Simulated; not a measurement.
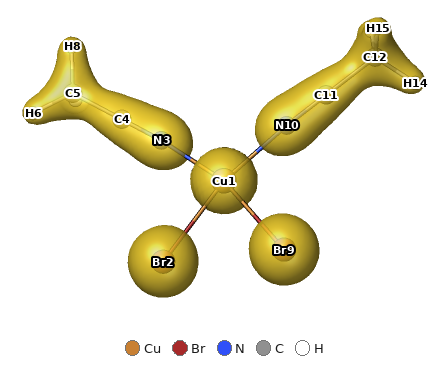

Figure 1: C₄H₆Br₂CuN₂ (trans-CuBr2(NCMe)2) (charge +1, triplet). Isosurface of the total electron density at 1 e/Å³ (yellow), seen at a tilt.

Geometry: PBE-D4/def2-SVP.

Level of theory: UKS PBE0-D4/def2-TZVP.

```xyz
15

Cu   -0.1442    0.0252    1.7272
Br   -0.1980    1.4958    3.6711
N     0.0278    1.5094    0.4525
C     0.1299    2.4464   -0.2346
C     0.2560    3.6124   -1.0813
H     0.5921    4.4804   -0.4782
H    -0.7238    3.8516   -1.5425
H     0.9967    3.4213   -1.8840
Br   -0.4299   -1.3740    3.7028
N    -0.1086   -1.4982    0.4883
C    -0.0954   -2.4546   -0.1792
C    -0.0792   -3.6450   -1.0007
H    -0.4778   -3.4174   -2.0099
H    -0.7050   -4.4326   -0.5334
H     0.9596   -4.0209   -1.0981
```

How is the density connected at this value?

Answer. At this value the surface falls into five separate pieces. It bridges the sampled C–N (1.17 Å) and C–C (1.45 Å) contacts, where the density stays above the isovalue. It is pinched off along the sampled Cu–N (1.96 Å) and Cu–Br (2.44 Å) contacts. On the grid the lowest density along these lines, outside the cores, is 3.1 e/Å³ (C–N, 1.17 Å), 1.8 e/Å³ (C–C, 1.45 Å), 0.59 e/Å³ (Cu–N, 1.96 Å) and 0.4 e/Å³ (Cu–Br, 2.44 Å).

Timing: the PBE0-D4/def2-TZVP single point behind this (15 atoms in its input) needed 29 s of wall time on 4 threads of Arm Neoverse V2. Command: `dft run in.yaml --threads 4 --pin off --events-out ev --progress --plain --max-ram 6963MiB`. The host was shared with other jobs. The program was a development build.
